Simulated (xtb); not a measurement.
**Energy and gradient calculation of C₂H₉PSi₂ (charge +1)**

The run: energy and gradient calculation of C₂H₉PSi₂, charge +1, multiplicity 2. Method and program: GFN2-xTB (xtb 6.7.1).

The geometry is that of the parent species in another charge or spin state. The geometry comes from this level: GFN2-xTB.

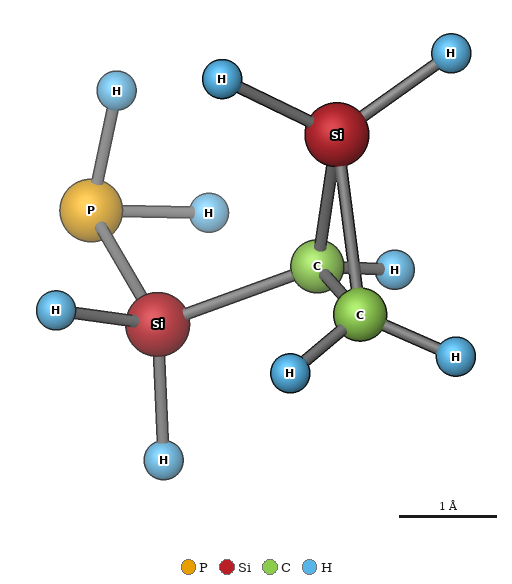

Fig. 1: The structure (ball-and-stick view, seen at a tilt). Bond lengths as drawn: C–C 1.54 Å, C–H 1.08 to 1.09 Å, C–Si 1.88 to 1.90 Å, H–P 1.38 Å, H–Si 1.45 to 1.47 Å and P–Si 2.24 Å.

**The input (struc.tmol)**
```
$coord
     -1.557153223953      5.463500582473      0.179826338019  p
     -2.427806741352      1.312395896291      0.270589883785  si
      0.248234423731     -0.688691788859     -0.959584028824  c
      0.165917953742     -3.562360512055     -0.472677195553  c
      2.944061021338     -1.958342080211      1.038310019176  si
      0.826981946659      5.240437310722      1.219988288797  h
     -0.601839976171      5.467034370326     -2.247810327981  h
     -2.946083028292      0.684628877691      2.924181102507  h
     -4.748333730608      0.978046653061     -1.221122124472  h
      0.775184553583     -0.220946778491     -2.889240066463  h
     -1.379273303842     -4.210253113882      0.695135754944  h
      0.397277123180     -4.751036038967     -2.119195567939  h
      2.904017724757     -1.541487394380      3.747950514754  h
      5.398834154488     -2.212925983721     -0.166333693490  h
$end
```

Machine: 1 thread of Intel Xeon (Granite Rapids), 128 GiB of memory available, shared host.

Run as:
```bash
xtb --grad --chrg 1 -u 1 --json -P 1 -- struc.tmol > xtb.out 2> xtb.err
```

**What the program printed**
```
* xtb version 6.7.1
   ID    Z sym.   atoms
    1   15 p      1
    2   14 si     2, 5
    3    6 c      3, 4
    4    1 h      6-14

           -------------------------------------------------
          |                Calculation Setup                |
           -------------------------------------------------

          program call               : xtb --grad --chrg 1 -u 1 --json -P 1 -- struc.tmol
          coordinate file            : struc.tmol
          omp threads                :                     1

           -------------------------------------------------
          |                 G F N 2 - x T B                 |
           -------------------------------------------------

      * Hamiltonian:
        H0-scaling (s, p, d)           1.850000    2.230000    2.230000
        zeta-weighting                 0.500000
      * Dispersion:
        s8                             2.700000
        a1                             0.520000
        a2                             5.000000
        s9                             5.000000
      * Repulsion:
        kExp                           1.500000    1.000000
        rExp                           1.000000
      * Coulomb:
        alpha                          2.000000
        third order                    shell-resolved
        anisotropic                    true
        a3                             3.000000
        a5                             4.000000
        cn-shift                       1.200000
        cn-exp                         4.000000
        max-rad                        5.000000

          ...................................................
          :                      SETUP                      :
          :.................................................:
          :  # basis functions                  47          :
          :  # atomic orbitals                  44          :
          :  # shells                           22          :
          :  # electrons                        29          :
          :  max. iterations                   250          :
          :  Hamiltonian                  GFN2-xTB          :
          :  restarted?                      false          :
          :  GBSA solvation                  false          :
          :  PC potential                    false          :
          :  electronic temp.          300.0000000     K    :
          :  accuracy                    1.0000000          :
          :  -> integral cutoff          0.2500000E+02      :
          :  -> integral neglect         0.1000000E-07      :
          :  -> SCF convergence          0.1000000E-05 Eh   :
          :  -> wf. convergence          0.1000000E-03 e    :
          :  Broyden damping             0.4000000          :
          :  net charge                          1          :
          :  unpaired electrons                  1          :
          ...................................................

 iter      E             dE          RMSdq      gap      omega  full diag
   1    -14.3282354 -0.143282E+02  0.714E+00    4.40       0.0  T
   2    -14.4180632 -0.898278E-01  0.520E+00    2.73       1.0  T
   3    -14.4534873 -0.354241E-01  0.356E+00    3.83       1.0  T
   4    -14.4418341  0.116532E-01  0.361E+00    3.75       1.0  T
   5    -14.4739254 -0.320913E-01  0.289E+00    3.86       1.0  T
   6    -14.4821035 -0.817806E-02  0.228E+00    3.95       1.0  T
   7    -14.4886765 -0.657300E-02  0.177E+00    3.84       1.0  T
   8    -14.4726723  0.160042E-01  0.254E+00    3.83       1.0  T
   9    -14.4963195 -0.236472E-01  0.112E+00    3.87       1.0  T
  10    -14.5015138 -0.519434E-02  0.168E-01    3.89       1.0  T
  11    -14.4996993  0.181450E-02  0.672E-01    3.88       1.0  T
  12    -14.5012327 -0.153340E-02  0.273E-01    3.89       1.0  T
  13    -14.5015077 -0.274955E-03  0.879E-02    3.90       1.0  T
  14    -14.5015397 -0.320245E-04  0.138E-02    3.90       1.9  T
  15    -14.5015244  0.153551E-04  0.617E-02    3.90       1.0  T
  16    -14.5015382 -0.138068E-04  0.225E-02    3.90       1.2  T
  17    -14.5015400 -0.183488E-05  0.762E-03    3.90       3.5  T
  18    -14.5015402 -0.217582E-06  0.158E-03    3.90      16.9  T
  19    -14.5015402 -0.106648E-07  0.111E-04    3.90     241.2  T
  20    -14.5015402 -0.341522E-10  0.257E-05    3.90    1037.9  T

   *** convergence criteria satisfied after 20 iterations ***

         #    Occupation            Energy/Eh            Energy/eV
      -------------------------------------------------------------
         1        2.0000           -0.9390049             -25.5516
       ...           ...                  ...                  ...
         9        2.0000           -0.6090368             -16.5727
        10        2.0000           -0.6021213             -16.3846
        11        2.0000           -0.5968133             -16.2401
        12        2.0000           -0.5891669             -16.0320
        13        2.0000           -0.5834273             -15.8759
        14        1.8528           -0.5411455             -14.7253
        15        1.1472           -0.5378083             -14.6345 (HOMO)
        16                         -0.3946398             -10.7387 (LUMO)
        17                         -0.3670035              -9.9867
        18                         -0.3637953              -9.8994
        19                         -0.3559091              -9.6848
        20                         -0.3453914              -9.3986
       ...                                ...                  ...
        44                          0.8450079              22.9938
      -------------------------------------------------------------
                  HL-Gap            0.1431685 Eh            3.8958 eV
             Fermi-level           -0.5028505 Eh          -13.6833 eV

 SCC (total)                   0 d,  0 h,  0 min,  0.010 sec
 SCC setup                      ...        0 min,  0.000 sec (  0.566%)
 Dispersion                     ...        0 min,  0.000 sec (  1.208%)
 classical contributions        ...        0 min,  0.000 sec (  0.127%)
 integral evaluation            ...        0 min,  0.001 sec ( 10.960%)
 iterations                     ...        0 min,  0.006 sec ( 54.990%)
 molecular gradient             ...        0 min,  0.003 sec ( 30.992%)
 printout                       ...        0 min,  0.000 sec (  1.082%)

         :::::::::::::::::::::::::::::::::::::::::::::::::::::
         ::                     SUMMARY                     ::
         :::::::::::::::::::::::::::::::::::::::::::::::::::::
         :: total energy             -14.331293357036 Eh    ::
         :: gradient norm              0.057126129609 Eh/a0 ::
         :: HOMO-LUMO gap              3.895813661307 eV    ::
         ::.................................................::
         :: SCC energy               -14.501508555190 Eh    ::
         :: -> isotropic ES            0.108298597409 Eh    ::
         :: -> anisotropic ES         -0.006459565934 Eh    ::
         :: -> anisotropic XC          0.006485352047 Eh    ::
         :: -> dispersion             -0.009134846252 Eh    ::
         :: repulsion energy           0.170215198154 Eh    ::
         :: add. restraining           0.000000000000 Eh    ::
         :: total charge               1.000000000000 e     ::
         :::::::::::::::::::::::::::::::::::::::::::::::::::::

           -------------------------------------------------
          |                Property Printout                |
           -------------------------------------------------

    * Orbital Energies and Occupations

         #    Occupation            Energy/Eh            Energy/eV
      -------------------------------------------------------------
         1        2.0000           -0.9390049             -25.5516
       ...           ...                  ...                  ...
         3        2.0000           -0.7941709             -21.6105
         4        2.0000           -0.7457443             -20.2927
         5        2.0000           -0.7169040             -19.5080
         6        2.0000           -0.6663364             -18.1319
         7        2.0000           -0.6439830             -17.5237
         8        2.0000           -0.6196699             -16.8621
         9        2.0000           -0.6090368             -16.5727
        10        2.0000           -0.6021213             -16.3846
        11        2.0000           -0.5968133             -16.2401
        12        2.0000           -0.5891669             -16.0320
        13        2.0000           -0.5834273             -15.8759
        14        1.8528           -0.5411455             -14.7253
        15        1.1472           -0.5378083             -14.6345 (HOMO)
        16                         -0.3946398             -10.7387 (LUMO)
        17                         -0.3670035              -9.9867
        18                         -0.3637953              -9.8994
        19                         -0.3559091              -9.6848
        20                         -0.3453914              -9.3986
        21                         -0.3253851              -8.8542
        22                         -0.3233509              -8.7988
        23                         -0.3067496              -8.3471
        24                         -0.2970281              -8.0825
        25                         -0.2763103              -7.5188
        26                         -0.2454165              -6.6781
       ...                                ...                  ...
        44                          0.8450079              22.9938
      -------------------------------------------------------------
                  HL-Gap            0.1431685 Eh            3.8958 eV
             Fermi-level           -0.5028505 Eh          -13.6833 eV

     #   Z          covCN         q      C6AA      α(0)
     1  15 p        2.882    -0.012   160.842    22.789
     2  14 si       3.656     0.482    97.911    18.968
     3   6 c        3.650    -0.187    24.544     7.116
     4   6 c        3.708    -0.132    23.192     6.883
     5  14 si       3.608     0.526    97.340    18.943
     6   1 h        0.977     0.054     2.263     2.351
     7   1 h        0.977     0.063     2.163     2.298
     8   1 h        0.917    -0.032     3.688     3.003
     9   1 h        0.916    -0.016     3.357     2.866
    10   1 h        0.925     0.076     2.025     2.225
    11   1 h        0.926     0.083     1.948     2.182
    12   1 h        0.925     0.093     1.848     2.126
    13   1 h        0.921    -0.002     3.089     2.749
    14   1 h        0.921     0.005     2.976     2.698

 Mol. C6AA /au·bohr⁶  :       3162.352914
 Mol. C8AA /au·bohr⁸  :     130970.934765
 Mol. α(0) /au        :         97.198070

Wiberg/Mayer (AO) data.
largest (>0.10) Wiberg bond orders for each atom

 ---------------------------------------------------------------------------
     #   Z sym  total        # sym  WBO       # sym  WBO       # sym  WBO
 ---------------------------------------------------------------------------
     1  15 p    2.993 --     6 h    0.966     7 h    0.965     2 si   0.792
     2  14 si   3.535 --     8 h    0.872     9 h    0.867     3 c    0.860
                             1 p    0.792
     3   6 c    3.825 --     4 c    1.057    10 h    0.965     2 si   0.860
                             5 si   0.732
     4   6 c    3.877 --     3 c    1.057    11 h    0.968    12 h    0.967
                             5 si   0.735
     5  14 si   3.373 --    14 h    0.879    13 h    0.879     4 c    0.735
                             3 c    0.732
     6   1 h    0.996 --     1 p    0.966
     7   1 h    0.995 --     1 p    0.965
     8   1 h    0.995 --     2 si   0.872
     9   1 h    0.986 --     2 si   0.867
    10   1 h    0.993 --     3 c    0.965
    11   1 h    0.990 --     4 c    0.968
    12   1 h    0.987 --     4 c    0.967
    13   1 h    1.000 --     5 si   0.879
    14   1 h    0.999 --     5 si   0.879
 ---------------------------------------------------------------------------

Topologies differ in total number of bonds
Writing topology from bond orders to xtbtopo.mol

molecular dipole:
                 x           y           z       tot (Debye)
 q only:        0.510      -0.091       0.402
   full:        0.766      -0.124       0.123       1.997
molecular quadrupole (traceless):
                xx          xy          yy          xz          yz          zz
 q only:        2.503      -5.921       3.324       1.984      -1.453      -5.827
  q+dip:        1.375      -4.705       2.102       1.716      -1.679      -3.477
   full:        0.818      -4.536       4.080       2.387      -2.116      -4.898

           -------------------------------------------------
          | TOTAL ENERGY              -14.331293357036 Eh   |
          | GRADIENT NORM               0.057126129609 Eh/α |
          | HOMO-LUMO GAP               3.895813661307 eV   |
           -------------------------------------------------

------------------------------------------------------------------------
------------------------------------------------------------------------
 total:
 *  cpu-time:     0 d,  0 h,  0 min,  0.018 sec
 * ratio c/w:     1.000 speedup
 SCF:
 *  cpu-time:     0 d,  0 h,  0 min,  0.010 sec
 * ratio c/w:     1.000 speedup
```

**Standard error**
```
normal termination of xtb
```

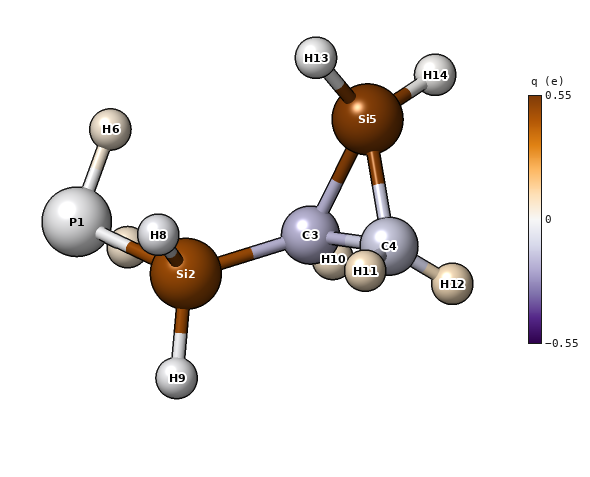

Fig. 2: Mulliken charges, as the colour of each atom (ball-and-stick view, seen at a tilt; atoms are numbered from 1 in the order of the input). By element: P −0.01, Si +0.48 to +0.53, C −0.19 to −0.13 and H −0.03 to +0.09 e.

**Results in brief**

```tsv
quantity	value
outcome	converged
electrons treated	29
total energy	−14.331293 hartree
dispersion energy	−0.009135 hartree
basis functions	47
largest force	1.792 eV/Å
peak memory	0.068 GiB
```
